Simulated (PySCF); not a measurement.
# C4H12MnN (-2): ligand-field states

What do calculations give for the ligand-field states of C4H12MnN (-2) (`[CH3][Mn-2]([CH3])([CH3])([CH3])#[N]`)?

Computed with PySCF 2.14.0 and routines of our own; the level stands in each step. Atoms count from 0.

## 1. The system as given

18 atoms, charge -2, states of the metal's open shell are computed; geometry from: GFN2-xTB.

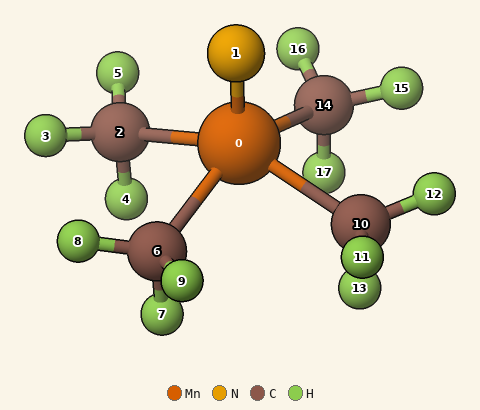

The starting geometry (manganese orange, nitrogen amber, carbon brown, hydrogen green); sticks join atoms by distance alone.

## 2. Ligand-field states: state-averaged CASSCF in dichloromethane

What the job is given:

```
{"job": {"kind": "lf", "basis": {"metal": "x2c-TZVPall", "ligand": "x2c-SVPall"}, "nevpt": true, "tol": 5, "solvent": "dichloromethane"}, "charge": -2, "metal": "Mn", "open_shell": "d2"}
Mn     0.000000     0.000000     0.000000
N      1.540587    -0.001907    -0.014388
C     -0.594039    -0.001343     2.026602
H     -0.360840    -0.873631     2.665849
H     -1.709560    -0.003200     1.967796
H     -0.366281     0.872728     2.665348
C     -0.602733    -2.025417     0.002533
H     -1.717973    -1.961820     0.009182
H     -0.368538    -2.665666     0.873820
H     -0.369746    -2.666181    -0.872547
C     -0.605993    -0.000458    -2.024472
H     -0.384356    -0.873091    -2.664540
H     -0.378065     0.872226    -2.665081
H     -1.721149    -0.000510    -1.959084
C     -0.601749     2.024645     0.001512
H     -0.370362     2.665300    -0.872012
H     -0.369158     2.664775     0.873316
H     -1.717031     1.961593     0.005706
```

Method: state-averaged CASSCF of the metal d shell, SC-NEVPT2 on the averaged canonical orbitals, state-interaction spin-orbit coupling.

The run is started by

```console
$ OMP_NUM_THREADS=1 python lf_run.py task.json out
```

The driver reads the jobs from task.json and runs them one after another.

The log of the run:

```text
basis functions 178, electrons 70, active (2e, 5o)
stage 1: DIIS on the effective Fock matrix, level shift 0.30
cycle   1  E = -1358.9171226471  dE = -1.359e+03  max|g| = 3.568e+00
cycle   2  E = -1366.3224878323  dE = -7.405e+00  max|g| = 1.374e+00
cycle   3  E = -1368.0973548508  dE = -1.775e+00  max|g| = 1.084e+00
cycle   4  E = -1368.5248603811  dE = -4.275e-01  max|g| = 9.320e-01
cycle   5  E = -1368.5333297497  dE = -8.469e-03  max|g| = 9.423e-01
cycle   6  E = -1369.2463534632  dE = -7.130e-01  max|g| = 2.403e-01
cycle   7  E = -1369.3368654523  dE = -9.051e-02  max|g| = 2.464e-01
cycle   8  E = -1369.5644279999  dE = -2.276e-01  max|g| = 3.063e-01
cycle   9  E = -1369.6538037949  dE = -8.938e-02  max|g| = 1.526e-01
cycle  10  E = -1369.6718713001  dE = -1.807e-02  max|g| = 2.523e-01
cycle  11  E = -1369.6717774994  dE =  9.380e-05  max|g| = 2.906e-01
cycle  12  E = -1369.6785028147  dE = -6.725e-03  max|g| = 2.978e-01
cycle  13  E = -1369.6681439071  dE =  1.036e-02  max|g| = 3.542e-01
cycle  14  E = -1369.6423163676  dE =  2.583e-02  max|g| = 4.146e-01
cycle  15  E = -1369.6469412923  dE = -4.625e-03  max|g| = 4.334e-01
stage 2: quasi-Newton rotations from the point of smallest gradient
cycle  18  E = -1369.6752902716  dE = -2.149e-02  max|g| = 1.379e-01
cycle  19  E = -1369.7230439952  dE = -4.775e-02  max|g| = 1.005e-01
cycle  20  E = -1369.7438439830  dE = -2.080e-02  max|g| = 6.775e-02
cycle  21  E = -1369.7496203465  dE = -5.776e-03  max|g| = 1.753e-02
cycle  22  E = -1369.7513430533  dE = -1.723e-03  max|g| = 1.501e-02
cycle  23  E = -1369.7518223054  dE = -4.793e-04  max|g| = 9.698e-03
cycle  24  E = -1369.7521243331  dE = -3.020e-04  max|g| = 7.449e-03
cycle  25  E = -1369.7522899592  dE = -1.656e-04  max|g| = 7.616e-03
cycle  26  E = -1369.7524468689  dE = -1.569e-04  max|g| = 4.007e-03
cycle  27  E = -1369.7525090066  dE = -6.214e-05  max|g| = 2.091e-03
cycle  28  E = -1369.7525310445  dE = -2.204e-05  max|g| = 1.704e-03
cycle  29  E = -1369.7525355075  dE = -4.463e-06  max|g| = 7.741e-04
cycle  30  E = -1369.7525370780  dE = -1.571e-06  max|g| = 3.389e-04
cycle  31  E = -1369.7525373968  dE = -3.188e-07  max|g| = 3.018e-04
cycle  32  E = -1369.7525374527  dE = -5.591e-08  max|g| = 2.305e-04
cycle  33  E = -1369.7525374918  dE = -3.913e-08  max|g| = 7.509e-05
cycle  34  E = -1369.7525375041  dE = -1.224e-08  max|g| = 4.094e-05
cycle  35  E = -1369.7525375074  dE = -3.374e-09  max|g| = 2.711e-05
cycle  36  E = -1369.7525375093  dE = -1.847e-09  max|g| = 1.695e-05
cycle  37  E = -1369.7525375103  dE = -1.057e-09  max|g| = 1.188e-05
cycle  38  E = -1369.7525375107  dE = -4.090e-10  max|g| = 4.180e-06
converged average energy = -1369.7525375107

 mult deg   label        CASSCF/cm-1   NEVPT2/cm-1
   1   1   1G                  0.0           0.0
   3   1   3F               3424.0       44639.3
   1   1   1G              10224.4       47553.0
   3   1   3F             -12450.7       50437.1
   3   1   3F             -12462.4       50478.4
   3   1   3F              -3412.5       52513.2
   1   1   1D              -3173.3       58250.3
   1   1   1D              -3196.6       58277.6
   1   1   1D               6082.3       60792.8
   3   1   3P              15024.7       80000.1
   3   1   3F              11751.2       86939.0
   3   1   3F              11760.5       86961.9
   1   1   1G              22142.6       87646.4
   1   1   1D              21883.0       87914.4
   1   1   1G              26683.0       88184.7
   3   1   3P              25389.6       90950.2
   3   1   3P              25346.3       90970.5
   1   1   1G              20438.8       92412.4
   1   1   1G              20451.9       92446.4
   3   1   3F              21395.6       92971.6
   1   1   1G              35580.5       94831.5
   1   1   1G              31150.5       95246.2
   1   1   1G              31115.2       95282.2
   1   1   1G              29325.7       97900.0
   1   1   1S              49072.7      102939.7

spin-orbit levels / cm-1
      0.00  x1  1G 1.00
  44633.91  x1  3F 1.00
  44638.10  x1  3F 1.00
  44638.14  x1  3F 1.00
  47544.96  x1  1G 1.00
  50260.33  x1  3F 0.55 3F 0.44
  50287.79  x1  3F 0.56 3F 0.44
  50422.56  x1  3F 0.99
  50463.76  x1  3F 0.99
  50632.14  x1  3F 0.55 3F 0.44
  50636.34  x1  3F 0.56 3F 0.44
  52527.72  x1  3F 0.99
  52527.83  x1  3F 0.99
  52548.77  x1  3F 0.99
  58258.69  x1  1D 1.00
  58285.89  x1  1D 1.00
  60799.59  x1  1D 1.00
  79990.93  x1  3P 1.00
  79998.80  x2  3P 1.00
  86798.91  x1  3F 0.51 3F 0.43 1G 0.06
  86838.86  x1  3F 0.54 3F 0.44
  86939.53  x1  3F 1.00
  86962.33  x1  3F 1.00
  87043.62  x1  3F 0.55 3F 0.45
  87049.47  x1  3F 0.54 3F 0.46
  87691.39  x1  1G 0.94 3F 0.03
  87912.37  x1  1D 0.97
  88182.17  x1  1G 0.99
  90838.59  x1  3P 0.54 3P 0.46
  90838.61  x1  3P 0.53 3P 0.46
```

It took 16 s on 1 thread of Arm Neoverse V2, shared host; peak memory 0.56 GiB.

Warnings kept with the result: an active orbital is not mainly the metal shell.

An active orbital is only 53 % metal, under the run's own bar for a metal shell, so levels, ζ, ground spin and magnetism of this run may not be those of the metal's shell and are not read here.

## 3. Ligand-field states: state-averaged CASSCF (shift 1.0) in dichloromethane

Settings changed since step 2:

```diff
@@ -1,2 +1,2 @@
-{"job": {"kind": "lf", "basis": {"metal": "x2c-TZVPall", "ligand": "x2c-SVPall"}, "nevpt": true, "tol": 5, "solvent": "dichloromethane"}, "charge": -2, "metal": "Mn", "open_shell": "d2"}
+{"job": {"kind": "lf", "basis": {"metal": "x2c-TZVPall", "ligand": "x2c-SVPall"}, "nevpt": true, "tol": 5, "solvent": "dichloromethane", "shift": 1.0}, "charge": -2, "metal": "Mn", "open_shell": "d2"}
 Mn     0.000000     0.000000     0.000000
```

Level: state-averaged CASSCF of the metal d shell, SC-NEVPT2 on the averaged canonical orbitals, state-interaction spin-orbit coupling.

The log of the run:

```text
basis functions 178, electrons 70, active (2e, 5o)
stage 1: DIIS on the effective Fock matrix, level shift 1.00
cycle   1  E = -1358.9171226471  dE = -1.359e+03  max|g| = 3.568e+00
cycle   2  E = -1365.7599241418  dE = -6.843e+00  max|g| = 2.189e+00
cycle   3  E = -1367.3863399844  dE = -1.626e+00  max|g| = 8.133e-01
cycle   4  E = -1368.1526043966  dE = -7.663e-01  max|g| = 1.110e+00
cycle   5  E = -1366.9136680318  dE =  1.239e+00  max|g| = 2.258e+00
cycle   6  E = -1364.9311874988  dE =  1.982e+00  max|g| = 3.356e+00
cycle   7  E = -1362.5509385654  dE =  2.380e+00  max|g| = 3.273e+00
cycle   8  E = -1360.6305005358  dE =  1.920e+00  max|g| = 2.629e+00
cycle   9  E = -1359.5292015853  dE =  1.101e+00  max|g| = 3.022e+00
cycle  10  E = -1359.0244680261  dE =  5.047e-01  max|g| = 3.137e+00
cycle  11  E = -1358.8008607018  dE =  2.236e-01  max|g| = 3.217e+00
...
cycle  34  E = -1369.7525286195  dE = -3.322e-05  max|g| = 2.148e-03
cycle  35  E = -1369.7525361579  dE = -7.538e-06  max|g| = 7.382e-04
cycle  36  E = -1369.7525373231  dE = -1.165e-06  max|g| = 3.026e-04
cycle  37  E = -1369.7525374649  dE = -1.417e-07  max|g| = 1.289e-04
cycle  38  E = -1369.7525374910  dE = -2.615e-08  max|g| = 4.656e-05
cycle  39  E = -1369.7525374978  dE = -6.822e-09  max|g| = 4.502e-05
cycle  40  E = -1369.7525375018  dE = -3.989e-09  max|g| = 3.362e-05
cycle  41  E = -1369.7525375058  dE = -4.009e-09  max|g| = 2.641e-05
cycle  42  E = -1369.7525375089  dE = -3.098e-09  max|g| = 3.624e-05
cycle  43  E = -1369.7525375090  dE = -1.266e-10  max|g| = 4.610e-05
cycle  44  E = -1369.7525375106  dE = -1.584e-09  max|g| = 6.440e-06
converged average energy = -1369.7525375106

 mult deg   label        CASSCF/cm-1   NEVPT2/cm-1
   1   1   1G                  0.0           0.0
   3   1   3F               3424.0       44639.6
   1   1   1G              10224.4       47553.0
   3   1   3F             -12450.5       50436.3
   3   1   3F             -12462.3       50478.3
   3   1   3F              -3412.6       52513.6
   1   1   1D              -3173.0       58249.8
   1   1   1D              -3196.5       58277.3
   1   1   1D               6082.1       60793.1
   3   1   3P              15024.5       80000.2
   3   1   3F              11751.4       86938.6
   3   1   3F              11760.5       86961.7
   1   1   1G              22142.4       87646.7
   1   1   1D              21882.7       87914.7
   1   1   1G              26683.0       88185.0
   3   1   3P              25389.8       90949.6
   3   1   3P              25346.3       90970.1
   1   1   1G              20438.9       92412.1
   1   1   1G              20452.1       92446.4
   3   1   3F              21395.8       92971.6
   1   1   1G              35580.8       94831.3
   1   1   1G              31150.8       95245.9
   1   1   1G              31115.3       95281.9
   1   1   1G              29325.7       97899.9
   1   1   1S              49072.9      102939.4

spin-orbit levels / cm-1
      0.00  x1  1G 1.00
  44634.21  x1  3F 1.00
  44638.40  x1  3F 1.00
  44638.44  x1  3F 1.00
  47545.01  x1  1G 1.00
  50259.88  x1  3F 0.55 3F 0.44
  50287.31  x1  3F 0.56 3F 0.44
  50421.81  x1  3F 0.99
  50463.66  x1  3F 0.99
  50631.74  x1  3F 0.56 3F 0.44
  50635.95  x1  3F 0.56 3F 0.44
  52528.17  x1  3F 0.99
  52528.28  x1  3F 0.99
  52549.21  x1  3F 0.99
  58258.17  x1  1D 1.00
  58285.58  x1  1D 1.00
  60799.94  x1  1D 1.00
  79991.02  x1  3P 1.00
  79998.89  x2  3P 1.00
  86798.60  x1  3F 0.51 3F 0.43 1G 0.06
  86838.52  x1  3F 0.54 3F 0.43
  86939.07  x1  3F 1.00
  86962.11  x1  3F 1.00
  87043.29  x1  3F 0.55 3F 0.45
  87049.14  x1  3F 0.54 3F 0.46
  87691.66  x1  1G 0.94 3F 0.03
  87912.61  x1  1D 0.97
  88182.42  x1  1G 0.99
  90838.11  x1  3P 0.54 3P 0.46
  90838.12  x1  3P 0.53 3P 0.46
```

It took 16 s on 1 thread of Arm Neoverse V2, shared host; peak memory 0.57 GiB.

Warnings kept with the result: an active orbital is not mainly the metal shell.

An active orbital is only 53 % metal, under the run's own bar for a metal shell, so levels, ζ, ground spin and magnetism of this run may not be those of the metal's shell and are not read here.

## 4. Ligand-field states: state-averaged CASSCF (x2c False) in dichloromethane

Settings changed since step 3:

```diff
@@ -1,2 +1,2 @@
-{"job": {"kind": "lf", "basis": {"metal": "x2c-TZVPall", "ligand": "x2c-SVPall"}, "nevpt": true, "tol": 5, "solvent": "dichloromethane", "shift": 1.0}, "charge": -2, "metal": "Mn", "open_shell": "d2"}
+{"job": {"kind": "lf", "basis": {"metal": "x2c-TZVPall", "ligand": "x2c-SVPall"}, "nevpt": true, "tol": 5, "solvent": "dichloromethane", "x2c": false}, "charge": -2, "metal": "Mn", "open_shell": "d2"}
 Mn     0.000000     0.000000     0.000000
```

With the program's defaults for keys left out, this is: state-averaged CASSCF of the metal d shell, SC-NEVPT2 on the averaged canonical orbitals, state-interaction spin-orbit coupling.

The log of the run:

```text
basis functions 178, electrons 70, active (2e, 5o)
stage 1: DIIS on the effective Fock matrix, level shift 0.30
cycle   1  E = -1348.6280594205  dE = -1.349e+03  max|g| = 3.657e+00
cycle   2  E = -1356.1701112724  dE = -7.542e+00  max|g| = 1.580e+00
cycle   3  E = -1358.5690533976  dE = -2.399e+00  max|g| = 1.140e+00
cycle   4  E = -1358.8755157326  dE = -3.065e-01  max|g| = 8.963e-01
cycle   5  E = -1359.1938129408  dE = -3.183e-01  max|g| = 4.366e-01
cycle   6  E = -1359.5130603667  dE = -3.192e-01  max|g| = 4.499e-01
cycle   7  E = -1359.6576864243  dE = -1.446e-01  max|g| = 2.213e-01
cycle   8  E = -1359.7131518808  dE = -5.547e-02  max|g| = 1.127e-01
cycle   9  E = -1359.7348727380  dE = -2.172e-02  max|g| = 1.088e-01
cycle  10  E = -1359.7465183235  dE = -1.165e-02  max|g| = 5.829e-02
cycle  11  E = -1359.7518451205  dE = -5.327e-03  max|g| = 5.390e-02
cycle  12  E = -1359.7540404869  dE = -2.195e-03  max|g| = 3.842e-02
cycle  13  E = -1359.7549450890  dE = -9.046e-04  max|g| = 2.284e-02
cycle  14  E = -1359.7553616969  dE = -4.166e-04  max|g| = 1.102e-02
cycle  15  E = -1359.7555530470  dE = -1.914e-04  max|g| = 1.455e-02
stage 2: quasi-Newton rotations from the point of smallest gradient
cycle  17  E = -1359.7555467610  dE = -1.851e-04  max|g| = 1.353e-02
cycle  18  E = -1359.7555694741  dE = -2.271e-05  max|g| = 2.046e-02
cycle  19  E = -1359.7557872299  dE = -2.178e-04  max|g| = 4.966e-03
cycle  20  E = -1359.7558092393  dE = -2.201e-05  max|g| = 3.377e-03
cycle  21  E = -1359.7558276554  dE = -1.842e-05  max|g| = 1.711e-03
cycle  22  E = -1359.7558344844  dE = -6.829e-06  max|g| = 6.674e-04
cycle  23  E = -1359.7558352347  dE = -7.502e-07  max|g| = 3.254e-04
cycle  24  E = -1359.7558354274  dE = -1.927e-07  max|g| = 5.499e-05
cycle  25  E = -1359.7558354380  dE = -1.060e-08  max|g| = 2.336e-05
cycle  26  E = -1359.7558354401  dE = -2.098e-09  max|g| = 1.036e-05
cycle  27  E = -1359.7558354406  dE = -5.123e-10  max|g| = 7.041e-06
converged average energy = -1359.7558354406

 mult deg   label        CASSCF/cm-1   NEVPT2/cm-1
   1   1   1G                  0.0           0.0
   3   1   3F               2825.0       46277.2
   1   1   1G               9602.3       48764.8
   3   1   3F             -13336.8       52248.3
   3   1   3F             -13349.5       52291.2
   3   1   3F              -3735.4       55240.4
   1   1   1D              -4118.8       60041.2
   1   1   1D              -4143.1       60069.7
   1   1   1D               5560.1       63387.1
   3   1   3P              13906.7       81519.5
   3   1   3F              10869.6       89137.5
   3   1   3F              10878.3       89160.4
   1   1   1G              20957.2       89488.6
   1   1   1D              20732.0       89771.8
   1   1   1G              25695.0       89913.4
   3   1   3P              24905.9       93385.0
   3   1   3P              24863.6       93413.1
   1   1   1G              19453.9       94454.6
   1   1   1G              19467.0       94489.8
   3   1   3F              21078.4       95981.0
   1   1   1G              35198.9       96688.2
   1   1   1G              30747.3       97718.4
   1   1   1G              30712.7       97760.3
   1   1   1G              28763.9      100681.3
   1   1   1S              48897.8      105855.4

spin-orbit levels / cm-1
      0.00  x1  1G 1.00
  46271.70  x1  3F 1.00
  46275.99  x1  3F 1.00
  46276.03  x1  3F 1.00
  48758.52  x1  1G 1.00
  52081.38  x1  3F 0.56 3F 0.44
  52099.50  x1  3F 0.56 3F 0.44
  52239.39  x1  3F 0.99
  52282.30  x1  3F 0.99
  52444.51  x1  3F 0.56 3F 0.44
  52446.96  x1  3F 0.56 3F 0.44
  55247.85  x1  3F 0.99
  55247.90  x1  3F 0.99
  55266.03  x1  3F 0.99
  60050.49  x1  1D 1.00
  60078.90  x1  1D 1.00
  63393.36  x1  1D 1.00
  81510.97  x1  3P 1.00
  81518.70  x2  3P 1.00
  88966.82  x1  3F 0.46 3F 0.39 1G 0.14
  89026.29  x1  3F 0.53 3F 0.43 1D 0.04
  89138.45  x1  3F 1.00
  89161.26  x1  3F 1.00
  89241.79  x1  3F 0.55 3F 0.45
  89248.63  x1  3F 0.53 3F 0.47
  89566.89  x1  1G 0.86 3F 0.07 3F 0.07
  89785.43  x1  1D 0.95
  89912.97  x1  1G 1.00
  93274.25  x1  3P 0.55 3P 0.45
  93275.86  x1  3P 0.55 3P 0.45
```

It took 13 s on 1 thread of Arm Neoverse V2, shared host; peak memory 0.57 GiB.

Warnings kept with the result: an active orbital is not mainly the metal shell.

An active orbital is only 52 % metal, under the run's own bar for a metal shell, so levels, ζ, ground spin and magnetism of this run may not be those of the metal's shell and are not read here.

## 5. Ligand-field states: state-averaged CASSCF (cycles 5) in dichloromethane

Settings changed since step 4:

```diff
@@ -1,2 +1,2 @@
-{"job": {"kind": "lf", "basis": {"metal": "x2c-TZVPall", "ligand": "x2c-SVPall"}, "nevpt": true, "tol": 5, "solvent": "dichloromethane", "x2c": false}, "charge": -2, "metal": "Mn", "open_shell": "d2"}
+{"job": {"kind": "lf", "basis": {"metal": "x2c-TZVPall", "ligand": "x2c-SVPall"}, "nevpt": true, "tol": 5, "solvent": "dichloromethane", "max_cycle": 5}, "charge": -2, "metal": "Mn", "open_shell": "d2"}
 Mn     0.000000     0.000000     0.000000
```

Level: state-averaged CASSCF of the metal d shell, SC-NEVPT2 on the averaged canonical orbitals, state-interaction spin-orbit coupling.

The log of the run:

```text
basis functions 178, electrons 70, active (2e, 5o)
stage 1: DIIS on the effective Fock matrix, level shift 0.30
cycle   1  E = -1358.9171226471  dE = -1.359e+03  max|g| = 3.568e+00
cycle   2  E = -1366.3224878323  dE = -7.405e+00  max|g| = 1.374e+00
cycle   3  E = -1368.0973548508  dE = -1.775e+00  max|g| = 1.084e+00
cycle   4  E = -1368.5248603811  dE = -4.275e-01  max|g| = 9.320e-01
cycle   5  E = -1368.5333297497  dE = -8.469e-03  max|g| = 9.423e-01
not converged, last average energy = -1368.5333297497

 mult deg   label        CASSCF/cm-1   NEVPT2/cm-1
   3   1   3F                  0.0           0.0
   3   1   3F             -18062.3      125776.8
   1   1   1G             -14257.0      158430.4
   1   1   1G             -13299.2      177866.1
   3   1   3F            -136361.1      198204.3
   1   1   1G            -132951.2      202432.7
   1   1   1G             -82484.5      245079.4
   1   1   1D             138984.2      348835.9
   1   1   1D              -5648.7      359910.2
   1   1   1G            -109989.6      371313.3
   1   1   1G             111573.9      396457.4
   3   1   3F             -14345.1      408218.6
   3   1   3F              -9169.1      459147.6
   1   1   1G             113262.7      483703.7
   1   1   1D               -287.9      495967.0
   1   1   1G              33500.4      511647.4
   3   1   3P              27501.7      516057.4
   3   1   3P             106907.9      527496.3
   3   1   3F             128628.7      683926.7
   3   1   3F             136354.7      755959.2
   1   1   1G             147348.8      857693.4
   1   1   1D             123968.8      907107.9
   1   1   1G             187782.2     1025653.0
   3   1   3F             -16728.0     1040988.1
   1   1   1G               2469.0     1203778.5

spin-orbit levels / cm-1
      0.00  x1  3F 1.00
      0.01  x1  3F 1.00
      0.09  x1  3F 1.00
 125776.43  x1  3F 1.00
 125776.86  x1  3F 1.00
 125776.93  x1  3F 1.00
 158430.39  x1  1G 1.00
 177867.12  x1  1G 1.00
 198204.91  x1  3F 1.00
 198205.00  x1  3F 1.00
 198205.37  x1  3F 1.00
 202433.60  x1  1G 1.00
 245080.02  x1  1G 1.00
 348835.32  x1  1D 1.00
 359910.01  x1  1D 1.00
 371312.72  x1  1G 1.00
 396457.35  x1  1G 1.00
 408218.13  x1  3F 1.00
 408218.30  x1  3F 1.00
 408219.11  x1  3F 1.00
 459148.20  x1  3F 1.00
 459148.36  x1  3F 1.00
 459148.37  x1  3F 1.00
 483704.23  x1  1G 1.00
 495966.72  x1  1D 1.00
 511648.10  x1  1G 1.00
 516058.03  x1  3P 1.00
 516058.53  x1  3P 1.00
 516058.71  x1  3P 1.00
 527496.75  x1  3P 1.00
```

Run time: 8.2 s. Hardware: 1 thread of Arm Neoverse V2, shared host; peak memory 0.57 GiB.

**What went wrong.** The run did not converge. Numbers from the part that failed are no properties of the molecule.

## 6. Summary of results

| quantity | value |
| --- | --- |
| ligand-field states | no level gives a usable value |
| runs | 1 failed, 0 ended on unsound input |

What this shows: Steps 2, 3, 4 are set aside: its active space failed the test for the metal's shell. The geometry comes from tight binding, which is rough for metal atoms, and these values hang on it.
